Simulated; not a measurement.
Molecular dynamics, with input and output: CH3FOS (part 1 of 4)

System: CH3FOS.
Method: RKS PBE-D4/def2-SVP.

It belongs to a series of runs on one base structure; here: dynamics from the highest image of the converged band. Figures and captions count atoms from 1; the log counts them from 0 in places.

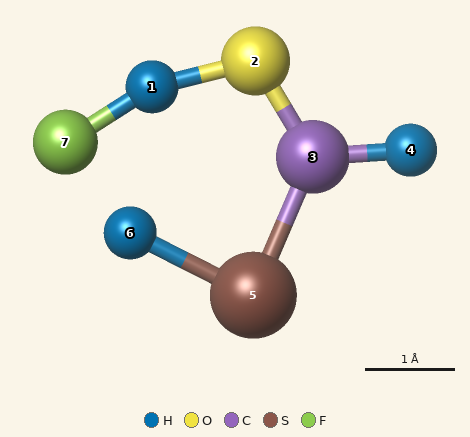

The input geometry (ball-and-stick view, seen at a tilt; atoms are numbered from 1 in the order of the input). Bond lengths as drawn: C–H 1.11 Å, C–O 1.27 Å, C–S 1.71 Å, F–H 1.17 Å, H–O 1.21 Å and H–S 1.57 Å.

**The input**
```yaml
crystal:
  periodic: [false, false, false]
  atoms:
    - { symbol: H, position_ang: [-0.979563, 0.631879, 0.205697] }
    - { symbol: O, position_ang: [-0.488832, 0.588773, -0.899228] }
    - { symbol: C, position_ang: [0.535568, -0.152962, -0.818148] }
    - { symbol: H, position_ang: [1.120922, -0.309627, -1.751139] }
    - { symbol: S, position_ang: [1.096347, -0.932274, 0.594339] }
    - { symbol: H, position_ang: [-0.123333, -0.27474, 1.324069] }
    - { symbol: F, position_ang: [-1.16111, 0.448951, 1.344308] }
basis:
  gaussian: { orbitals: def2-SVP }
hamiltonian:
  xc: pbe
  dispersion: d4
md:
  timestep: 0.5
  n_steps: 200
  ensemble: nve
  temperature: 100.0
  initial_velocities: maxwell_boltzmann
  seed: 8321
```

Launched with:
```bash
dft run input.yaml --threads 2 --pin off --max-ram 3072MiB --backend cpu --events-out ev --progress --plain --runs-dir out
```

**Log**
```
Engine: dft, x86_64-unknown-linux-gnu
Functional definition: PBE
  parameter kappa = 0.804
  parameter beta = 0.06672455060314922
  exchange = pbe_x(kappa = kappa, mu = beta*pi^2/3)
  correlation = pbe_c(beta = beta)
828 factors; their error is unknown
mean field evaluation 1: about -16661.0649 eV, gradient 5.3e1 eV
mean field evaluation 2: about -16629.0310 eV, gradient 1.3e2 eV
mean field evaluation 4: about -16666.1941 eV, gradient 1.4e1 eV
mean field evaluation 8: about -16666.5673 eV, gradient 8.9e-2 eV
mean field evaluation 16: about -16666.5288 eV, gradient 1.2e-5 eV
mean field -16666.52876354 eV, -612.4836350810 hartree, gradient 1.2e-5 eV, S^2 0.000000; 0 other end points of the search recorded, 0 dependent functions left out
the calculation of the forces begins
reference -16666.52878543 eV, -612.4836358854 hartree; 21, 21 occupied and 54, 54 virtual orbitals, 828 factors
md step     0: t =     0.00 fs  T =   100.0 K  F+E_penalty+E_count = -16666.64360902 eV  E_kin = 0.064630 eV  conserved = -16666.57897902 eV  (28 SCF iters)
these checks for a lower state are left out or cut short: starts, cluster_reference, orbital_swaps, neighbouring_geometries, increment
828 factors; their error is unknown
mean field -16666.52767040 eV, -612.4835949090 hartree, gradient 8.6e-6 eV, S^2 0.000000; 0 other end points of the search recorded, 0 dependent functions left out
the calculation of the forces begins
reference -16666.52769228 eV, -612.4835957131 hartree; 21, 21 occupied and 54, 54 virtual orbitals, 828 factors
md step     1: t =     0.50 fs  T =    98.2 K  F+E_penalty+E_count = -16666.64247277 eV  E_kin = 0.063498 eV  conserved = -16666.57897474 eV  (33 SCF iters)
[... from here on the SCF iterations and repeated set-up lines of each step are left out, up to the last step ...]
md step     2: t =     1.00 fs  T =    93.3 K  F+E_penalty+E_count = -16666.63925416 eV  E_kin = 0.060298 eV  conserved = -16666.57895644 eV  (33 SCF iters)
md step     3: t =     1.50 fs  T =    85.6 K  F+E_penalty+E_count = -16666.63425871 eV  E_kin = 0.055333 eV  conserved = -16666.57892608 eV  (33 SCF iters)
md step     4: t =     2.00 fs  T =    76.0 K  F+E_penalty+E_count = -16666.62798355 eV  E_kin = 0.049097 eV  conserved = -16666.57888701 eV  (33 SCF iters)
md step     5: t =     2.50 fs  T =    65.3 K  F+E_penalty+E_count = -16666.62106036 eV  E_kin = 0.042216 eV  conserved = -16666.57884408 eV  (33 SCF iters)
md step     6: t =     3.00 fs  T =    54.7 K  F+E_penalty+E_count = -16666.61417928 eV  E_kin = 0.035377 eV  conserved = -16666.57880234 eV  (33 SCF iters)
md step     7: t =     3.50 fs  T =    45.2 K  F+E_penalty+E_count = -16666.60800726 eV  E_kin = 0.029240 eV  conserved = -16666.57876689 eV  (33 SCF iters)
md step     8: t =     4.00 fs  T =    37.7 K  F+E_penalty+E_count = -16666.60311072 eV  E_kin = 0.024369 eV  conserved = -16666.57874138 eV  (33 SCF iters)
md step     9: t =     4.50 fs  T =    32.8 K  F+E_penalty+E_count = -16666.59989651 eV  E_kin = 0.021169 eV  conserved = -16666.57872799 eV  (33 SCF iters)
md step    10: t =     5.00 fs  T =    30.7 K  F+E_penalty+E_count = -16666.59857810 eV  E_kin = 0.019851 eV  conserved = -16666.57872701 eV  (32 SCF iters)
md step    11: t =     5.50 fs  T =    31.6 K  F+E_penalty+E_count = -16666.59917126 eV  E_kin = 0.020434 eV  conserved = -16666.57873693 eV  (33 SCF iters)
md step    12: t =     6.00 fs  T =    35.2 K  F+E_penalty+E_count = -16666.60151744 eV  E_kin = 0.022762 eV  conserved = -16666.57875513 eV  (33 SCF iters)
md step    13: t =     6.50 fs  T =    41.1 K  F+E_penalty+E_count = -16666.60532627 eV  E_kin = 0.026548 eV  conserved = -16666.57877823 eV  (33 SCF iters)
md step    14: t =     7.00 fs  T =    48.6 K  F+E_penalty+E_count = -16666.61022797 eV  E_kin = 0.031425 eV  conserved = -16666.57880297 eV  (33 SCF iters)
md step    15: t =     7.50 fs  T =    57.2 K  F+E_penalty+E_count = -16666.61582476 eV  E_kin = 0.036998 eV  conserved = -16666.57882656 eV  (33 SCF iters)
md step    16: t =     8.00 fs  T =    66.4 K  F+E_penalty+E_count = -16666.62173566 eV  E_kin = 0.042889 eV  conserved = -16666.57884673 eV  (33 SCF iters)
md step    17: t =     8.50 fs  T =    75.5 K  F+E_penalty+E_count = -16666.62763361 eV  E_kin = 0.048772 eV  conserved = -16666.57886149 eV  (29 SCF iters)
md step    18: t =     9.00 fs  T =    84.2 K  F+E_penalty+E_count = -16666.63327793 eV  E_kin = 0.054409 eV  conserved = -16666.57886910 eV  (34 SCF iters)
md step    19: t =     9.50 fs  T =    92.3 K  F+E_penalty+E_count = -16666.63854433 eV  E_kin = 0.059676 eV  conserved = -16666.57886786 eV  (34 SCF iters)
md step    20: t =    10.00 fs  T =    99.9 K  F+E_penalty+E_count = -16666.64345254 eV  E_kin = 0.064596 eV  conserved = -16666.57885661 eV  (33 SCF iters)
md step    21: t =    10.50 fs  T =   107.3 K  F+E_penalty+E_count = -16666.64818480 eV  E_kin = 0.069350 eV  conserved = -16666.57883496 eV  (33 SCF iters)
md step    22: t =    11.00 fs  T =   114.9 K  F+E_penalty+E_count = -16666.65308847 eV  E_kin = 0.074282 eV  conserved = -16666.57880608 eV  (33 SCF iters)
md step    23: t =    11.50 fs  T =   123.6 K  F+E_penalty+E_count = -16666.65864305 eV  E_kin = 0.079870 eV  conserved = -16666.57877339 eV  (33 SCF iters)
md step    24: t =    12.00 fs  T =   134.1 K  F+E_penalty+E_count = -16666.66539613 eV  E_kin = 0.086651 eV  conserved = -16666.57874483 eV  (33 SCF iters)
md step    25: t =    12.50 fs  T =   147.2 K  F+E_penalty+E_count = -16666.67384882 eV  E_kin = 0.095118 eV  conserved = -16666.57873078 eV  (33 SCF iters)
md step    26: t =    13.00 fs  T =   163.3 K  F+E_penalty+E_count = -16666.68429912 eV  E_kin = 0.105555 eV  conserved = -16666.57874453 eV  (32 SCF iters)
md step    27: t =    13.50 fs  T =   182.3 K  F+E_penalty+E_count = -16666.69664561 eV  E_kin = 0.117844 eV  conserved = -16666.57880122 eV  (33 SCF iters)
md step    28: t =    14.00 fs  T =   203.1 K  F+E_penalty+E_count = -16666.71017272 eV  E_kin = 0.131258 eV  conserved = -16666.57891445 eV  (33 SCF iters)
md step    29: t =    14.50 fs  T =   223.2 K  F+E_penalty+E_count = -16666.72336829 eV  E_kin = 0.144278 eV  conserved = -16666.57909028 eV  (32 SCF iters)
md step    30: t =    15.00 fs  T =   239.1 K  F+E_penalty+E_count = -16666.73387162 eV  E_kin = 0.154556 eV  conserved = -16666.57931582 eV  (32 SCF iters)
md step    31: t =    15.50 fs  T =   246.3 K  F+E_penalty+E_count = -16666.73871679 eV  E_kin = 0.159171 eV  conserved = -16666.57954542 eV  (32 SCF iters)
md step    32: t =    16.00 fs  T =   240.4 K  F+E_penalty+E_count = -16666.73506450 eV  E_kin = 0.155372 eV  conserved = -16666.57969272 eV  (31 SCF iters)
md step    33: t =    16.50 fs  T =   219.5 K  F+E_penalty+E_count = -16666.72150398 eV  E_kin = 0.141856 eV  conserved = -16666.57964810 eV  (32 SCF iters)
md step    34: t =    17.00 fs  T =   186.1 K  F+E_penalty+E_count = -16666.69961591 eV  E_kin = 0.120276 eV  conserved = -16666.57934010 eV  (32 SCF iters)
md step    35: t =    17.50 fs  T =   148.6 K  F+E_penalty+E_count = -16666.67486493 eV  E_kin = 0.096040 eV  conserved = -16666.57882473 eV  (29 SCF iters)
md step    36: t =    18.00 fs  T =   119.5 K  F+E_penalty+E_count = -16666.65556420 eV  E_kin = 0.077240 eV  conserved = -16666.57832426 eV  (32 SCF iters)
md step    37: t =    18.50 fs  T =   110.4 K  F+E_penalty+E_count = -16666.64948814 eV  E_kin = 0.071369 eV  conserved = -16666.57811940 eV  (33 SCF iters)
md step    38: t =    19.00 fs  T =   126.0 K  F+E_penalty+E_count = -16666.65976032 eV  E_kin = 0.081419 eV  conserved = -16666.57834138 eV  (33 SCF iters)
md step    39: t =    19.50 fs  T =   161.1 K  F+E_penalty+E_count = -16666.68297061 eV  E_kin = 0.104109 eV  conserved = -16666.57886179 eV  (33 SCF iters)
md step    40: t =    20.00 fs  T =   203.7 K  F+E_penalty+E_count = -16666.71104918 eV  E_kin = 0.131646 eV  conserved = -16666.57940305 eV  (31 SCF iters)
md step    41: t =    20.50 fs  T =   240.8 K  F+E_penalty+E_count = -16666.73536276 eV  E_kin = 0.155621 eV  conserved = -16666.57974172 eV  (32 SCF iters)
md step    42: t =    21.00 fs  T =   263.5 K  F+E_penalty+E_count = -16666.75014051 eV  E_kin = 0.170328 eV  conserved = -16666.57981228 eV  (32 SCF iters)
md step    43: t =    21.50 fs  T =   269.2 K  F+E_penalty+E_count = -16666.75364348 eV  E_kin = 0.173970 eV  conserved = -16666.57967386 eV  (31 SCF iters)
md step    44: t =    22.00 fs  T =   259.9 K  F+E_penalty+E_count = -16666.74743105 eV  E_kin = 0.168002 eV  conserved = -16666.57942923 eV  (31 SCF iters)
md step    45: t =    22.50 fs  T =   240.9 K  F+E_penalty+E_count = -16666.73487417 eV  E_kin = 0.155708 eV  conserved = -16666.57916633 eV  (31 SCF iters)
md step    46: t =    23.00 fs  T =   218.0 K  F+E_penalty+E_count = -16666.71980427 eV  E_kin = 0.140865 eV  conserved = -16666.57893936 eV  (31 SCF iters)
md step    47: t =    23.50 fs  T =   196.3 K  F+E_penalty+E_count = -16666.70563408 eV  E_kin = 0.126861 eV  conserved = -16666.57877270 eV  (31 SCF iters)
md step    48: t =    24.00 fs  T =   179.9 K  F+E_penalty+E_count = -16666.69492738 eV  E_kin = 0.116256 eV  conserved = -16666.57867123 eV  (30 SCF iters)
md step    49: t =    24.50 fs  T =   171.2 K  F+E_penalty+E_count = -16666.68927163 eV  E_kin = 0.110641 eV  conserved = -16666.57863083 eV  (31 SCF iters)
md step    50: t =    25.00 fs  T =   171.2 K  F+E_penalty+E_count = -16666.68930982 eV  E_kin = 0.110666 eV  conserved = -16666.57864371 eV  (32 SCF iters)
md step    51: t =    25.50 fs  T =   179.7 K  F+E_penalty+E_count = -16666.69484191 eV  E_kin = 0.116140 eV  conserved = -16666.57870193 eV  (32 SCF iters)
md step    52: t =    26.00 fs  T =   195.2 K  F+E_penalty+E_count = -16666.70494577 eV  E_kin = 0.126148 eV  conserved = -16666.57879796 eV  (33 SCF iters)
md step    53: t =    26.50 fs  T =   215.3 K  F+E_penalty+E_count = -16666.71810284 eV  E_kin = 0.139179 eV  conserved = -16666.57892416 eV  (33 SCF iters)
md step    54: t =    27.00 fs  T =   237.1 K  F+E_penalty+E_count = -16666.73233547 eV  E_kin = 0.153264 eV  conserved = -16666.57907121 eV  (29 SCF iters)
md step    55: t =    27.50 fs  T =   257.1 K  F+E_penalty+E_count = -16666.74538112 eV  E_kin = 0.166156 eV  conserved = -16666.57922468 eV  (33 SCF iters)
md step    56: t =    28.00 fs  T =   271.7 K  F+E_penalty+E_count = -16666.75494584 eV  E_kin = 0.175584 eV  conserved = -16666.57936202 eV  (33 SCF iters)
md step    57: t =    28.50 fs  T =   277.9 K  F+E_penalty+E_count = -16666.75907464 eV  E_kin = 0.179622 eV  conserved = -16666.57945292 eV  (32 SCF iters)
md step    58: t =    29.00 fs  T =   274.1 K  F+E_penalty+E_count = -16666.75662959 eV  E_kin = 0.177166 eV  conserved = -16666.57946393 eV  (33 SCF iters)
md step    59: t =    29.50 fs  T =   260.6 K  F+E_penalty+E_count = -16666.74777569 eV  E_kin = 0.168401 eV  conserved = -16666.57937497 eV  (33 SCF iters)
md step    60: t =    30.00 fs  T =   239.9 K  F+E_penalty+E_count = -16666.73424271 eV  E_kin = 0.155046 eV  conserved = -16666.57919636 eV  (32 SCF iters)
md step    61: t =    30.50 fs  T =   216.8 K  F+E_penalty+E_count = -16666.71911455 eV  E_kin = 0.140140 eV  conserved = -16666.57897483 eV  (32 SCF iters)
md step    62: t =    31.00 fs  T =   197.0 K  F+E_penalty+E_count = -16666.70608482 eV  E_kin = 0.127310 eV  conserved = -16666.57877436 eV  (32 SCF iters)
md step    63: t =    31.50 fs  T =   185.4 K  F+E_penalty+E_count = -16666.69846241 eV  E_kin = 0.119816 eV  conserved = -16666.57864613 eV  (32 SCF iters)
md step    64: t =    32.00 fs  T =   185.3 K  F+E_penalty+E_count = -16666.69836418 eV  E_kin = 0.119749 eV  conserved = -16666.57861495 eV  (32 SCF iters)
md step    65: t =    32.50 fs  T =   197.5 K  F+E_penalty+E_count = -16666.70630071 eV  E_kin = 0.127612 eV  conserved = -16666.57868823 eV  (32 SCF iters)
md step    66: t =    33.00 fs  T =   220.0 K  F+E_penalty+E_count = -16666.72105949 eV  E_kin = 0.142200 eV  conserved = -16666.57885902 eV  (31 SCF iters)
md step    67: t =    33.50 fs  T =   248.7 K  F+E_penalty+E_count = -16666.73984967 eV  E_kin = 0.160758 eV  conserved = -16666.57909188 eV  (31 SCF iters)
md step    68: t =    34.00 fs  T =   277.8 K  F+E_penalty+E_count = -16666.75888173 eV  E_kin = 0.179561 eV  conserved = -16666.57932063 eV  (31 SCF iters)
md step    69: t =    34.50 fs  T =   301.6 K  F+E_penalty+E_count = -16666.77439143 eV  E_kin = 0.194916 eV  conserved = -16666.57947533 eV  (31 SCF iters)
md step    70: t =    35.00 fs  T =   315.9 K  F+E_penalty+E_count = -16666.78370540 eV  E_kin = 0.204186 eV  conserved = -16666.57951935 eV  (31 SCF iters)
md step    71: t =    35.50 fs  T =   319.3 K  F+E_penalty+E_count = -16666.78583131 eV  E_kin = 0.206372 eV  conserved = -16666.57945977 eV  (31 SCF iters)
md step    72: t =    36.00 fs  T =   312.7 K  F+E_penalty+E_count = -16666.78140133 eV  E_kin = 0.202070 eV  conserved = -16666.57933152 eV  (31 SCF iters)
md step    73: t =    36.50 fs  T =   298.6 K  F+E_penalty+E_count = -16666.77217729 eV  E_kin = 0.193002 eV  conserved = -16666.57917500 eV  (28 SCF iters)
md step    74: t =    37.00 fs  T =   280.7 K  F+E_penalty+E_count = -16666.76044162 eV  E_kin = 0.181419 eV  conserved = -16666.57902228 eV  (31 SCF iters)
md step    75: t =    37.50 fs  T =   262.4 K  F+E_penalty+E_count = -16666.74848961 eV  E_kin = 0.169596 eV  conserved = -16666.57889386 eV  (32 SCF iters)
md step    76: t =    38.00 fs  T =   246.8 K  F+E_penalty+E_count = -16666.73828762 eV  E_kin = 0.159486 eV  conserved = -16666.57880160 eV  (32 SCF iters)
md step    77: t =    38.50 fs  T =   236.0 K  F+E_penalty+E_count = -16666.73127043 eV  E_kin = 0.152519 eV  conserved = -16666.57875170 eV  (32 SCF iters)
md step    78: t =    39.00 fs  T =   231.3 K  F+E_penalty+E_count = -16666.72823228 eV  E_kin = 0.149486 eV  conserved = -16666.57874647 eV  (32 SCF iters)
md step    79: t =    39.50 fs  T =   232.9 K  F+E_penalty+E_count = -16666.72928504 eV  E_kin = 0.150499 eV  conserved = -16666.57878574 eV  (31 SCF iters)
md step    80: t =    40.00 fs  T =   239.8 K  F+E_penalty+E_count = -16666.73387650 eV  E_kin = 0.155012 eV  conserved = -16666.57886431 eV  (31 SCF iters)
md step    81: t =    40.50 fs  T =   250.5 K  F+E_penalty+E_count = -16666.74088387 eV  E_kin = 0.161911 eV  conserved = -16666.57897294 eV  (31 SCF iters)
md step    82: t =    41.00 fs  T =   262.5 K  F+E_penalty+E_count = -16666.74877041 eV  E_kin = 0.169669 eV  conserved = -16666.57910174 eV  (31 SCF iters)
md step    83: t =    41.50 fs  T =   273.1 K  F+E_penalty+E_count = -16666.75575269 eV  E_kin = 0.176507 eV  conserved = -16666.57924529 eV  (31 SCF iters)
md step    84: t =    42.00 fs  T =   279.3 K  F+E_penalty+E_count = -16666.75990706 eV  E_kin = 0.180505 eV  conserved = -16666.57940161 eV  (31 SCF iters)
md step    85: t =    42.50 fs  T =   278.0 K  F+E_penalty+E_count = -16666.75924826 eV  E_kin = 0.179695 eV  conserved = -16666.57955278 eV  (31 SCF iters)
md step    86: t =    43.00 fs  T =   266.8 K  F+E_penalty+E_count = -16666.75207535 eV  E_kin = 0.172445 eV  conserved = -16666.57963018 eV  (31 SCF iters)
md step    87: t =    43.50 fs  T =   245.3 K  F+E_penalty+E_count = -16666.73803668 eV  E_kin = 0.158524 eV  conserved = -16666.57951238 eV  (31 SCF iters)
md step    88: t =    44.00 fs  T =   217.7 K  F+E_penalty+E_count = -16666.71981989 eV  E_kin = 0.140696 eV  conserved = -16666.57912386 eV  (31 SCF iters)
md step    89: t =    44.50 fs  T =   194.0 K  F+E_penalty+E_count = -16666.70397600 eV  E_kin = 0.125378 eV  conserved = -16666.57859763 eV  (31 SCF iters)
md step    90: t =    45.00 fs  T =   186.3 K  F+E_penalty+E_count = -16666.69868674 eV  E_kin = 0.120401 eV  conserved = -16666.57828601 eV  (32 SCF iters)
md step    91: t =    45.50 fs  T =   201.3 K  F+E_penalty+E_count = -16666.70858244 eV  E_kin = 0.130111 eV  conserved = -16666.57847167 eV  (29 SCF iters)
md step    92: t =    46.00 fs  T =   234.7 K  F+E_penalty+E_count = -16666.73074019 eV  E_kin = 0.151679 eV  conserved = -16666.57906099 eV  (31 SCF iters)
md step    93: t =    46.50 fs  T =   272.9 K  F+E_penalty+E_count = -16666.75604372 eV  E_kin = 0.176375 eV  conserved = -16666.57966853 eV  (31 SCF iters)
md step    94: t =    47.00 fs  T =   301.4 K  F+E_penalty+E_count = -16666.77476135 eV  E_kin = 0.194785 eV  conserved = -16666.57997673 eV  (31 SCF iters)
md step    95: t =    47.50 fs  T =   311.7 K  F+E_penalty+E_count = -16666.78137070 eV  E_kin = 0.201439 eV  conserved = -16666.57993166 eV  (31 SCF iters)
md step    96: t =    48.00 fs  T =   303.3 K  F+E_penalty+E_count = -16666.77567948 eV  E_kin = 0.196016 eV  conserved = -16666.57966313 eV  (31 SCF iters)
md step    97: t =    48.50 fs  T =   281.3 K  F+E_penalty+E_count = -16666.76112715 eV  E_kin = 0.181797 eV  conserved = -16666.57932972 eV  (31 SCF iters)
md step    98: t =    49.00 fs  T =   252.9 K  F+E_penalty+E_count = -16666.74245642 eV  E_kin = 0.163422 eV  conserved = -16666.57903470 eV  (31 SCF iters)
md step    99: t =    49.50 fs  T =   224.7 K  F+E_penalty+E_count = -16666.72407294 eV  E_kin = 0.145254 eV  conserved = -16666.57881934 eV  (31 SCF iters)
md step   100: t =    50.00 fs  T =   202.1 K  F+E_penalty+E_count = -16666.70930265 eV  E_kin = 0.130616 eV  conserved = -16666.57868682 eV  (32 SCF iters)
md step   101: t =    50.50 fs  T =   188.2 K  F+E_penalty+E_count = -16666.70024910 eV  E_kin = 0.121623 eV  conserved = -16666.57862575 eV  (32 SCF iters)
md step   102: t =    51.00 fs  T =   184.6 K  F+E_penalty+E_count = -16666.69790647 eV  E_kin = 0.119281 eV  conserved = -16666.57862563 eV  (32 SCF iters)
md step   103: t =    51.50 fs  T =   191.3 K  F+E_penalty+E_count = -16666.70229195 eV  E_kin = 0.123608 eV  conserved = -16666.57868439 eV  (32 SCF iters)
md step   104: t =    52.00 fs  T =   206.8 K  F+E_penalty+E_count = -16666.71247548 eV  E_kin = 0.133665 eV  conserved = -16666.57881071 eV  (32 SCF iters)
md step   105: t =    52.50 fs  T =   228.1 K  F+E_penalty+E_count = -16666.72647314 eV  E_kin = 0.147453 eV  conserved = -16666.57902018 eV  (31 SCF iters)
md step   106: t =    53.00 fs  T =   250.3 K  F+E_penalty+E_count = -16666.74107154 eV  E_kin = 0.161750 eV  conserved = -16666.57932104 eV  (31 SCF iters)
md step   107: t =    53.50 fs  T =   266.3 K  F+E_penalty+E_count = -16666.75181061 eV  E_kin = 0.172125 eV  conserved = -16666.57968512 eV  (31 SCF iters)
```

Run time: the PBE-D4/def2-SVP dynamics run behind this (7 atoms in its input) took 2.7 min on 2 threads of Intel Xeon at 2.8 GHz (Skylake/Cascade Lake), with a peak memory of 0.17 GiB. The host was shared, so the time is rough. The program was a development build.
